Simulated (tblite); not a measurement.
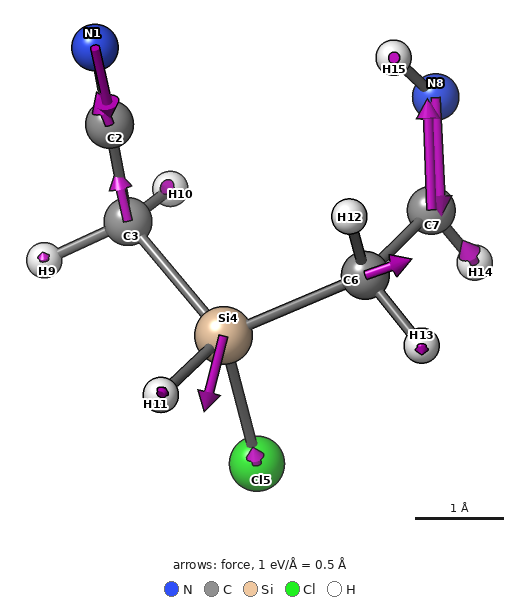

Starting geometry of C4H7ClN2Si with the computed forces as purple arrows. A ball-and-stick model, seen at a tilt.

Method: tblite 0.8.0, GFN2-xTB geometry optimisation, gas phase. 

Q: Is this structure relaxed? If not, where do the atoms go?

A: It isn't relaxed: the largest force vector, on N8, is 2.75 eV/Å. The final displacements have little in common with the starting forces (cosine between the two patterns 0.17). The energy falls by 5.58 kcal/mol in 81 geometry steps. The largest move after the best rigid fit is that of H15, 0.39 Å. By element the largest moves are H 0.39 Å, N 0.22 Å, C 0.12 Å, Si 0.10 Å, Cl 0.08 Å. Among the contacts that change: Si4–C6 1.858 → 1.913 Å, C3–Si4 1.874 → 1.922 Å, Si4–Cl5 2.065 → 2.019 Å, C7–N8 1.297 → 1.252 Å. Among the angles between lasting bonds that change: C3–Si4–C6 112.8° → 107.4°, C6–C7–N8 123.2° → 127.9°, Cl5–Si4–H11 105.7° → 110.2°.

The GFN2-xTB geometry optimisation behind this (15 atoms in its input) took 0.67 s on one thread of Arm Neoverse V1, with a peak memory of 0.18 GiB. The host was shared with other jobs, which can slow a run.
